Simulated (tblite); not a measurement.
## C₅H₁₂FOPSi: geometry relaxation (part 1 of 2)

C₅H₁₂FOPSi, computed with GFN2-xTB geometry optimisation, gas phase (tblite 0.8.0).

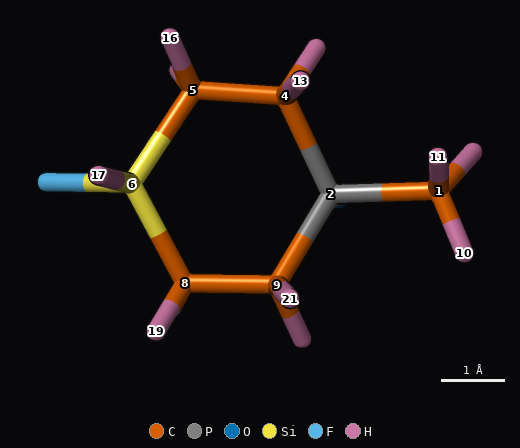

Fig. 1: The input geometry (stick view, seen on its broad side; atoms are numbered from 1 in the order of the input).

Input file:
```
{"job": {"kind": "relax", "xc": "GFN2-xTB", "basis": "xTB"}, "charge": 0, "multiplicity": 1}
C      2.728800    -0.463000     0.311600
P      1.020200    -0.206000    -0.325100
O      1.137000    -0.166900    -1.813000
C      0.513300     1.408200     0.272600
C     -0.920100     1.740800     0.051200
Si    -2.124200     0.373400     0.307400
F     -3.452200     0.685400    -0.697500
C     -1.509500    -1.305000    -0.096500
C     -0.056600    -1.563500     0.154200
H      2.991100    -1.523600     0.373500
H      2.789600    -0.016800     1.331200
H      3.373100     0.132300    -0.339900
H      0.786200     1.518200     1.357400
H      1.131100     2.151200    -0.282100
H     -1.096600     2.182100    -0.968200
H     -1.177300     2.566500     0.771400
H     -2.643000     0.456800     1.694800
H     -1.745600    -1.554700    -1.161800
H     -2.086300    -2.058500     0.507000
H      0.222000    -2.423600    -0.496100
H      0.109900    -1.916400     1.202200
```

The first line tells a small driver script what to run in tblite; the rest is the geometry in Å.

Command:
```bash
OMP_NUM_THREADS=1 python <driver script> task.json out
```

Log:
```
step      E/eV     max force
  0    -815.35357    3.455
  1    -815.70136    2.559
  2    -815.76307    1.345
  3    -815.79760    0.712
  4    -815.84661    0.476
  5    -815.86771    0.465
  6    -815.88716    0.303
  7    -815.89987    0.286
  8    -815.91584    0.347
  9    -815.93246    0.357
 10    -815.94887    0.332
 11    -815.96194    0.296
 12    -815.97441    0.388
 13    -815.98883    0.334
 14    -816.00565    0.252
 15    -816.02277    0.291
 16    -816.03790    0.274
 17    -816.05013    0.294
 18    -816.05954    0.212
 19    -816.06638    0.154
 20    -816.07158    0.151
 21    -816.07720    0.157
 22    -816.08457    0.232
 23    -816.09304    0.246
 24    -816.10082    0.167
 25    -816.10756    0.157
 26    -816.11387    0.188
 27    -816.12010    0.191
 28    -816.12662    0.144
 29    -816.13283    0.168
 30    -816.13831    0.159
 31    -816.14362    0.187
 32    -816.14920    0.198
 33    -816.15410    0.146
 34    -816.15703    0.103
 35    -816.15833    0.071
 36    -816.15912    0.057
 37    -816.16011    0.068
 38    -816.16099    0.087
 39    -816.16197    0.070
 40    -816.16270    0.058
 41    -816.16334    0.058
 42    -816.16393    0.073
 43    -816.16450    0.066
 44    -816.16501    0.048
 45    -816.16542    0.054
 46    -816.16575    0.043
 47    -816.16610    0.047
 48    -816.16645    0.048
 49    -816.16675    0.042
 50    -816.16699    0.032
 51    -816.16720    0.042
 52    -816.16745    0.039
 53    -816.16774    0.039
 54    -816.16799    0.038
 55    -816.16820    0.036
 56    -816.16839    0.036
 57    -816.16862    0.031
 58    -816.16886    0.033
 59    -816.16905    0.031
 60    -816.16921    0.029
 61    -816.16938    0.028
 62    -816.16964    0.040
 63    -816.16995    0.044
 64    -816.17023    0.038
 65    -816.17044    0.032
 66    -816.17062    0.028
 67    -816.17080    0.027
 68    -816.17097    0.025
 69    -816.17111    0.024
 70    -816.17125    0.026
 71    -816.17141    0.028
 72    -816.17158    0.026
 73    -816.17170    0.033
 74    -816.17177    0.020
 75    -816.17184    0.017
 76    -816.17198    0.017
 77    -816.17207    0.017
 78    -816.17217    0.020
 79    -816.17226    0.023
 80    -816.17236    0.026
 81    -816.17249    0.026
 82    -816.17260    0.019
 83    -816.17267    0.018
 84    -816.17273    0.016
 85    -816.17280    0.017
 86    -816.17289    0.020
 87    -816.17296    0.017
 88    -816.17300    0.011
 89    -816.17302    0.011
 90    -816.17304    0.008
```

Trajectory as extended XYZ (Å, eV, eV/Å), 23 of the 91 frames kept, from step=0 to step=90:
```
21
Properties=species:S:1:pos:R:3:forces:R:3 step=0 energy=-815.35357
C     2.7288   -0.4630    0.3116   -0.3300   0.5230   1.4650
P     1.0202   -0.2060   -0.3251    1.5720  -0.1690  -3.0720
O     1.1370   -0.1669   -1.8130   -0.4860  -0.0510   0.8440
C     0.5133    1.4082    0.2726    1.0570   1.0500   1.2540
C    -0.9201    1.7408    0.0512   -0.8390   2.1550  -0.3460
Si   -2.1242    0.3734    0.3074   -2.3220   0.6600   0.0270
F    -3.4522    0.6854   -0.6975    1.2070  -0.3030   0.9770
C    -1.5095   -1.3050   -0.0965   -1.1710  -1.8660  -0.5670
C    -0.0566   -1.5635    0.1542    0.3560  -1.6090   0.9950
H     2.9911   -1.5236    0.3735    0.0460   0.3690  -0.2640
H     2.7896   -0.0168    1.3312    0.1370  -0.4350  -0.5130
H     3.3731    0.1323   -0.3399   -0.0730  -0.4550  -0.0050
H     0.7862    1.5182    1.3574   -0.2750  -0.1370  -0.7220
H     1.1311    2.1512   -0.2821   -0.0200  -0.5480   0.2940
H    -1.0966    2.1821   -0.9682    0.3300  -0.4260   0.7460
H    -1.1773    2.5665    0.7714    0.0840  -0.4220  -0.6990
H    -2.6430    0.4568    1.6948    0.0030  -0.0910  -0.2900
H    -1.7456   -1.5547   -1.1618    0.1620   0.3200   0.6670
H    -2.0863   -2.0585    0.5070    0.2810   0.4760  -0.5700
H     0.2220   -2.4236   -0.4961    0.3140   0.4790   0.3250
H     0.1099   -1.9164    1.2022   -0.0340   0.4800  -0.5430
21
Properties=species:S:1:pos:R:3:forces:R:3 step=4 energy=-815.84661
C     2.7195   -0.4472    0.3462   -0.2890   0.1030   0.0680
P     1.0487   -0.2082   -0.3999   -0.1960   0.0470   0.3230
O     1.1163   -0.1712   -1.8602   -0.0470  -0.0340  -0.4720
C     0.5224    1.4284    0.2898    0.1370  -0.1000   0.0440
C    -0.9396    1.7822    0.0558   -0.0410   0.2420  -0.0300
Si   -2.1739    0.3853    0.3186    0.1990  -0.0300   0.1550
F    -3.4208    0.6758   -0.6625   -0.1170   0.0040   0.0250
C    -1.5358   -1.3376   -0.0982   -0.0480  -0.2390  -0.0490
C    -0.0534   -1.5939    0.1658    0.1510   0.0440   0.0280
H     2.9949   -1.4954    0.3565    0.0170  -0.0890  -0.0480
H     2.7991   -0.0295    1.3454   -0.0270  -0.0840   0.0200
H     3.3708    0.0948   -0.3298    0.2090   0.0050  -0.0410
H     0.7766    1.5120    1.3518   -0.0770  -0.1500  -0.1360
H     1.1517    2.1348   -0.2662    0.0810  -0.0460   0.1400
H    -1.0741    2.1758   -0.9563    0.0940  -0.0640   0.0700
H    -1.1872    2.5905    0.7494   -0.0490   0.1460  -0.1790
H    -2.6564    0.4503    1.6905   -0.1760  -0.0440   0.1220
H    -1.7425   -1.5463   -1.1532    0.0080   0.0900   0.0990
H    -2.1002   -2.0702    0.4874   -0.0510  -0.0490  -0.1800
H     0.2595   -2.4215   -0.4822    0.1660  -0.0200   0.1650
H     0.1156   -1.8919    1.2058    0.0560   0.2660  -0.1220
21
Properties=species:S:1:pos:R:3:forces:R:3 step=8 energy=-815.91584
C     2.6911   -0.4365    0.3460    0.1810  -0.1150  -0.1600
P     1.0262   -0.1999   -0.4342    0.1440  -0.0090  -0.1560
O     1.0926   -0.1801   -1.9065   -0.0560   0.0380   0.3400
C     0.5212    1.4234    0.2870   -0.1000   0.0640  -0.0190
C    -0.9389    1.8083    0.0611    0.0050  -0.1670  -0.0440
Si   -2.1568    0.3812    0.3476   -0.0700   0.0160   0.0280
F    -3.4214    0.6696   -0.6315    0.0980  -0.0420   0.1540
C    -1.5352   -1.3599   -0.0955    0.0520   0.2090  -0.0070
C    -0.0428   -1.5876    0.1595   -0.0840   0.0330  -0.0110
H     2.9866   -1.4862    0.3403   -0.1960  -0.0290  -0.0040
H     2.7917   -0.0485    1.3600   -0.1760  -0.0390  -0.1720
H     3.3943    0.0736   -0.3162   -0.0840   0.1000   0.0930
H     0.7623    1.4741    1.3453    0.0120  -0.1850   0.1400
H     1.1835    2.1238   -0.2325    0.0230   0.0700   0.0370
H    -1.0488    2.1677   -0.9593   -0.0570  -0.0370  -0.1600
H    -1.2018    2.6459    0.7123    0.0830   0.0220  -0.0540
H    -2.6974    0.4372    1.7101    0.0170  -0.0360  -0.0650
H    -1.7414   -1.5291   -1.1511    0.0310   0.0450  -0.1280
H    -2.1227   -2.1021    0.4510    0.1000  -0.0520  -0.0310
H     0.3138   -2.4305   -0.4433    0.0010  -0.0390   0.0740
H     0.1352   -1.8276    1.2042    0.0750   0.1550   0.1460
21
Properties=species:S:1:pos:R:3:forces:R:3 step=12 energy=-815.97441
C     2.6870   -0.4496    0.3114   -0.1160   0.0200   0.0980
P     1.0245   -0.1915   -0.4465   -0.0410   0.0160  -0.0400
O     1.0627   -0.1746   -1.9097    0.0090   0.0950  -0.3760
C     0.5176    1.4233    0.2925    0.0900  -0.1130   0.0690
C    -0.9366    1.8106    0.0451    0.0410  -0.0120  -0.0310
Si   -2.1440    0.3800    0.3832    0.0160   0.0000  -0.0470
F    -3.4151    0.6570   -0.5745   -0.1500   0.0310  -0.0680
C    -1.5235   -1.3506   -0.1048    0.0610  -0.0370  -0.0250
C    -0.0347   -1.5707    0.1661    0.1040   0.0790   0.1390
H     2.9329   -1.5069    0.3214    0.0470  -0.0710  -0.1420
H     2.7345   -0.0763    1.3276   -0.0450   0.0160   0.1240
H     3.4096    0.0919   -0.2939    0.0020  -0.0610  -0.0910
H     0.7449    1.3886    1.3594   -0.0990   0.0620   0.0290
H     1.2080    2.1321   -0.1840   -0.0870   0.0340   0.1230
H    -1.0436    2.1385   -0.9934   -0.0140  -0.1770   0.0130
H    -1.1889    2.6869    0.6550    0.0530  -0.1260  -0.0420
H    -2.7301    0.4159    1.7213    0.1170  -0.0070   0.0580
H    -1.7266   -1.4930   -1.1708    0.1530   0.1090   0.0130
H    -2.1055   -2.1301    0.4022    0.1080   0.1020   0.0010
H     0.3517   -2.4429   -0.3795   -0.1230   0.0530   0.0890
H     0.1662   -1.7216    1.2261   -0.1250  -0.0120   0.1070
21
Properties=species:S:1:pos:R:3:forces:R:3 step=16 energy=-816.03790
C     2.6676   -0.4649    0.2909   -0.0440   0.0150  -0.1160
P     1.0281   -0.1790   -0.4999   -0.0280   0.0330   0.0960
O     1.0335   -0.1393   -1.9711   -0.0070  -0.0120   0.2740
C     0.5247    1.3992    0.3103   -0.0900   0.0430  -0.0750
C    -0.9236    1.7864    0.0220   -0.0240  -0.0610   0.0340
Si   -2.1435    0.3800    0.3984   -0.1100  -0.0100  -0.0480
F    -3.4426    0.6516   -0.5311   -0.0210   0.0160  -0.0030
C    -1.4900   -1.3267   -0.1164    0.0210   0.0530   0.0530
C    -0.0103   -1.5304    0.2047   -0.0540   0.0370  -0.1080
H     2.8884   -1.5339    0.2623    0.1020   0.1760  -0.0070
H     2.6618   -0.1041    1.3200    0.0630  -0.1610  -0.1340
H     3.4099    0.0865   -0.2875    0.0020  -0.1280   0.0630
H     0.7003    1.3214    1.3892   -0.0760   0.0090  -0.1640
H     1.2071    2.1538   -0.1008   -0.0060  -0.0260   0.1010
H    -1.0417    2.0561   -1.0324    0.1410  -0.1020   0.0330
H    -1.1585    2.6887    0.5919   -0.0700  -0.0180  -0.0100
H    -2.7156    0.3935    1.7425    0.1360   0.0190   0.0580
H    -1.6593   -1.4279   -1.1939    0.1810   0.0020   0.0690
H    -2.0559   -2.1303    0.3602   -0.0810   0.0260  -0.0280
H     0.3508   -2.4412   -0.2898    0.0260   0.0180   0.1340
H     0.1597   -1.6224    1.2847   -0.0620   0.0690  -0.2220
21
Properties=species:S:1:pos:R:3:forces:R:3 step=20 energy=-816.07158
C     2.6496   -0.4725    0.2604    0.0990  -0.0360   0.0370
P     1.0214   -0.1648   -0.5136   -0.0070  -0.0130   0.0450
O     1.0086   -0.1201   -1.9797   -0.0210   0.0000  -0.0580
C     0.5143    1.3911    0.3147   -0.0180   0.0050   0.0840
C    -0.9258    1.7684    0.0098   -0.0400   0.0350  -0.0470
Si   -2.1552    0.3789    0.4094    0.0060   0.0140  -0.0010
F    -3.4661    0.6502   -0.4987   -0.0450   0.0160  -0.0070
C    -1.4730   -1.3075   -0.1190   -0.0660  -0.0320  -0.0680
C    -0.0037   -1.4992    0.2150   -0.0410  -0.0180   0.0690
H     2.8751   -1.5325    0.2189    0.0640  -0.1240  -0.0570
H     2.6250   -0.1524    1.2962    0.0990  -0.0200   0.0770
H     3.4200    0.0684   -0.2762    0.0750   0.0930  -0.0810
H     0.6565    1.2686    1.3871   -0.0160   0.0020   0.1190
H     1.2109    2.1640   -0.0275   -0.0340   0.0060  -0.0370
H    -1.0126    1.9849   -1.0568    0.0250   0.0080  -0.0600
H    -1.1565    2.6946    0.5403   -0.1250  -0.0010  -0.0300
H    -2.6869    0.3809    1.7694    0.1070   0.0300   0.0470
H    -1.5863   -1.3831   -1.2017   -0.0060  -0.0210  -0.0770
H    -2.0418   -2.1300    0.3192   -0.0910   0.0160  -0.0370
H     0.3660   -2.4402   -0.2047    0.0240   0.0070  -0.0290
H     0.1517   -1.5308    1.2917    0.0100   0.0330   0.1130
21
Properties=species:S:1:pos:R:3:forces:R:3 step=25 energy=-816.10756
C     2.6809   -0.4926    0.2433   -0.0470   0.0120  -0.0270
P     1.0225   -0.1604   -0.4947    0.0460   0.0000   0.0220
O     0.9866   -0.1052   -1.9631   -0.0040  -0.0070   0.1340
C     0.4933    1.3892    0.3483    0.0070  -0.0030  -0.0020
C    -0.9411    1.7561   -0.0159    0.0270  -0.0470   0.0060
Si   -2.1748    0.3797    0.3980    0.0930  -0.0380  -0.0210
F    -3.5062    0.6600   -0.4826    0.0390  -0.0220   0.1380
C    -1.4807   -1.2987   -0.1442    0.0610   0.0220   0.0290
C    -0.0186   -1.4819    0.2464    0.0280   0.0010   0.0140
H     2.9121   -1.5564    0.1594   -0.0190   0.1220  -0.0590
H     2.6675   -0.2107    1.2950    0.1230  -0.0370  -0.0840
H     3.4410    0.0772   -0.2947   -0.1290  -0.0480   0.0750
H     0.6098    1.2543    1.4255   -0.0310   0.0650  -0.0160
H     1.1844    2.1709    0.0140   -0.0020  -0.0120   0.0660
H    -0.9736    1.9333   -1.0942   -0.0360   0.0710   0.0340
H    -1.2189    2.6845    0.4911    0.0430   0.0210  -0.1450
H    -2.5871    0.3928    1.8069    0.0070   0.0010  -0.1300
H    -1.5258   -1.3670   -1.2344   -0.1150  -0.0170   0.0280
H    -2.0798   -2.1125    0.2729    0.0380  -0.0350  -0.1260
H     0.3704   -2.4269   -0.1505   -0.0350   0.0110   0.0720
H     0.1291   -1.4690    1.3279   -0.0930  -0.0600  -0.0060
21
Properties=species:S:1:pos:R:3:forces:R:3 step=29 energy=-816.13283
C     2.6846   -0.5061    0.2215    0.0290   0.0200   0.0620
P     1.0227   -0.1535   -0.4743   -0.0920   0.0110   0.0670
O     0.9614   -0.0928   -1.9389    0.0140  -0.0030  -0.0320
C     0.4817    1.3852    0.3760   -0.0280   0.0840  -0.0150
C    -0.9394    1.7439   -0.0428   -0.0180   0.0570  -0.0530
Si   -2.1597    0.3717    0.3931   -0.0190   0.0330   0.0410
F    -3.5291    0.6578   -0.4184   -0.0280  -0.0170   0.0430
C    -1.4671   -1.2933   -0.1642   -0.0830  -0.0210  -0.0410
C    -0.0190   -1.4631    0.2785   -0.0950  -0.0580  -0.0270
H     2.9201   -1.5586    0.0871   -0.0220  -0.0510  -0.0790
H     2.7128   -0.2689    1.2781    0.0090  -0.0070   0.1290
H     3.4350    0.0824   -0.2940    0.0240   0.1000  -0.1330
H     0.5592    1.2389    1.4545   -0.0330   0.0580   0.0010
H     1.1731    2.1768    0.0798    0.0970   0.0440   0.0170
H    -0.9519    1.8992   -1.1234    0.0500  -0.0520  -0.0620
H    -1.2465    2.6937    0.4009    0.0970   0.0180   0.0480
H    -2.5245    0.3941    1.8101   -0.0120  -0.0230  -0.0240
H    -1.5025   -1.3437   -1.2555    0.0770   0.0350  -0.0250
H    -2.0882   -2.1169    0.1938    0.0810  -0.0630   0.0640
H     0.3760   -2.4196   -0.0703    0.0450  -0.0830   0.0210
H     0.0922   -1.4103    1.3627   -0.0940  -0.0820  -0.0010
21
Properties=species:S:1:pos:R:3:forces:R:3 step=33 energy=-816.15410
C     2.7004   -0.5108    0.2183   -0.0170   0.0300  -0.0530
P     1.0128   -0.1488   -0.4344    0.0920  -0.0270  -0.0100
O     0.9487   -0.0843   -1.9009   -0.0040  -0.0230   0.0890
C     0.4673    1.4020    0.3975    0.0880  -0.0340   0.0150
C    -0.9405    1.7426   -0.0772    0.0620   0.0540   0.0010
Si   -2.1529    0.3716    0.3833   -0.0050   0.0000  -0.0510
F    -3.5600    0.6546   -0.3582   -0.0480   0.0010  -0.0110
C    -1.4735   -1.2935   -0.1895    0.0590  -0.0590   0.0010
C    -0.0421   -1.4652    0.3017    0.0950  -0.0210   0.0410
H     2.9327   -1.5565    0.0054   -0.0510   0.0960   0.0310
H     2.7778   -0.3237    1.2881   -0.0060  -0.0380  -0.1090
H     3.4184    0.1063   -0.3243   -0.1010   0.0090   0.0660
H     0.5054    1.2641    1.4796   -0.0380   0.0270  -0.0030
H     1.1780    2.1912    0.1316   -0.0090  -0.0290  -0.0390
H    -0.9201    1.8632   -1.1620    0.0380  -0.0210  -0.0390
H    -1.2524    2.7001    0.3404    0.0050   0.0820   0.0080
H    -2.4571    0.3953    1.8069   -0.0520  -0.0280   0.1330
H    -1.4667   -1.3240   -1.2809    0.0290   0.0010  -0.0440
H    -2.0834   -2.1323    0.1464   -0.0580  -0.0240   0.0200
H     0.3775   -2.4286   -0.0073   -0.0360   0.0300  -0.0490
H     0.0208   -1.4064    1.3898   -0.0420  -0.0250   0.0020
21
Properties=species:S:1:pos:R:3:forces:R:3 step=37 energy=-816.16011
C     2.6996   -0.5057    0.2183   -0.0090   0.0030   0.0070
P     1.0155   -0.1519   -0.4227   -0.0660   0.0000   0.0170
O     0.9513   -0.0899   -1.8875   -0.0080  -0.0150  -0.0420
C     0.4727    1.4042    0.3984   -0.0240  -0.0010   0.0050
C    -0.9351    1.7493   -0.0794    0.0020  -0.0110   0.0070
Si   -2.1500    0.3722    0.3802   -0.0010   0.0080   0.0330
F    -3.5634    0.6530   -0.3539    0.0040  -0.0040   0.0000
C    -1.4723   -1.2995   -0.1915    0.0040   0.0210   0.0040
C    -0.0405   -1.4723    0.3039   -0.0270   0.0030   0.0040
H     2.9296   -1.5474    0.0030    0.0070  -0.0180  -0.0240
H     2.7897   -0.3266    1.2843   -0.0180   0.0050   0.0320
H     3.4045    0.1180   -0.3257    0.0060   0.0550  -0.0110
H     0.5014    1.2802    1.4814    0.0040   0.0130   0.0190
H     1.1834    2.1891    0.1227    0.0190  -0.0220  -0.0230
H    -0.9142    1.8675   -1.1657    0.0360  -0.0160   0.0110
H    -1.2456    2.7091    0.3400    0.0200   0.0070  -0.0280
H    -2.4616    0.3922    1.8103   -0.0060  -0.0240  -0.0090
H    -1.4683   -1.3291   -1.2845    0.0410  -0.0120   0.0160
H    -2.0863   -2.1370    0.1484   -0.0080   0.0360  -0.0140
H     0.3745   -2.4318   -0.0181    0.0130  -0.0050  -0.0300
H     0.0063   -1.4267    1.3922    0.0110  -0.0230   0.0270
21
Properties=species:S:1:pos:R:3:forces:R:3 step=41 energy=-816.16334
C     2.6975   -0.5024    0.2148    0.0070   0.0060   0.0130
P     1.0071   -0.1536   -0.4119    0.0260  -0.0150   0.0040
O     0.9442   -0.0956   -1.8781   -0.0440  -0.0030   0.0370
C     0.4696    1.4056    0.4065    0.0140  -0.0110   0.0050
C    -0.9327    1.7492   -0.0844    0.0100   0.0200  -0.0080
Si   -2.1497    0.3748    0.3831    0.0270   0.0100  -0.0310
F    -3.5699    0.6506   -0.3404    0.0150   0.0020   0.0040
C    -1.4701   -1.2949   -0.1948   -0.0110  -0.0100   0.0030
C    -0.0454   -1.4759    0.3149    0.0020  -0.0090   0.0000
H     2.9310   -1.5403   -0.0199    0.0200   0.0260  -0.0260
H     2.7982   -0.3406    1.2832   -0.0300   0.0060   0.0120
H     3.3901    0.1398   -0.3269   -0.0150  -0.0010   0.0150
H     0.4888    1.2939    1.4915    0.0380  -0.0070  -0.0100
H     1.1894    2.1809    0.1230   -0.0200  -0.0190   0.0070
H    -0.8925    1.8537   -1.1714   -0.0200  -0.0280  -0.0080
H    -1.2389    2.7178    0.3163   -0.0130   0.0030  -0.0090
H    -2.4523    0.3822    1.8150   -0.0040  -0.0070  -0.0070
H    -1.4457   -1.3297   -1.2870   -0.0020   0.0390   0.0040
H    -2.0927   -2.1293    0.1339   -0.0220   0.0030   0.0040
H     0.3746   -2.4312   -0.0183   -0.0190   0.0200   0.0230
H    -0.0094   -1.4381    1.4051    0.0400  -0.0240  -0.0310
21
Properties=species:S:1:pos:R:3:forces:R:3 step=45 energy=-816.16542
C     2.6942   -0.4992    0.2152   -0.0070   0.0030  -0.0060
P     1.0036   -0.1568   -0.4091   -0.0150   0.0060  -0.0050
O     0.9293   -0.0999   -1.8743   -0.0120   0.0030  -0.0070
C     0.4705    1.4020    0.4093    0.0020   0.0120  -0.0090
C    -0.9287    1.7513   -0.0858   -0.0030  -0.0250   0.0010
Si   -2.1443    0.3782    0.3840   -0.0220  -0.0090   0.0190
F    -3.5666    0.6498   -0.3354   -0.0050   0.0140  -0.0180
C    -1.4691   -1.2923   -0.1932    0.0070   0.0070   0.0050
C    -0.0461   -1.4774    0.3185    0.0050  -0.0100   0.0000
H     2.9339   -1.5324   -0.0329    0.0300   0.0170   0.0070
H     2.7850   -0.3431    1.2855    0.0010  -0.0180  -0.0030
H     3.3826    0.1518   -0.3203    0.0020   0.0170   0.0200
H     0.4950    1.2924    1.4939    0.0070  -0.0060   0.0060
H     1.1917    2.1722    0.1226    0.0280   0.0300  -0.0040
H    -0.8870    1.8403   -1.1741   -0.0070  -0.0050  -0.0110
H    -1.2351    2.7246    0.3026    0.0010  -0.0050   0.0000
H    -2.4561    0.3732    1.8143    0.0160   0.0120  -0.0070
H    -1.4351   -1.3200   -1.2851   -0.0220   0.0200  -0.0050
H    -2.0999   -2.1233    0.1283    0.0000  -0.0060   0.0010
H     0.3735   -2.4296   -0.0165    0.0010  -0.0520  -0.0150
H     0.0000   -1.4447    1.4067   -0.0070  -0.0050   0.0320
```

Cost: the GFN2-xTB geometry optimisation behind this (21 atoms in its input) took 0.71 s of wall time on one thread of Arm Neoverse V2, with a peak memory of 0.18 GiB. The host was shared with other jobs.
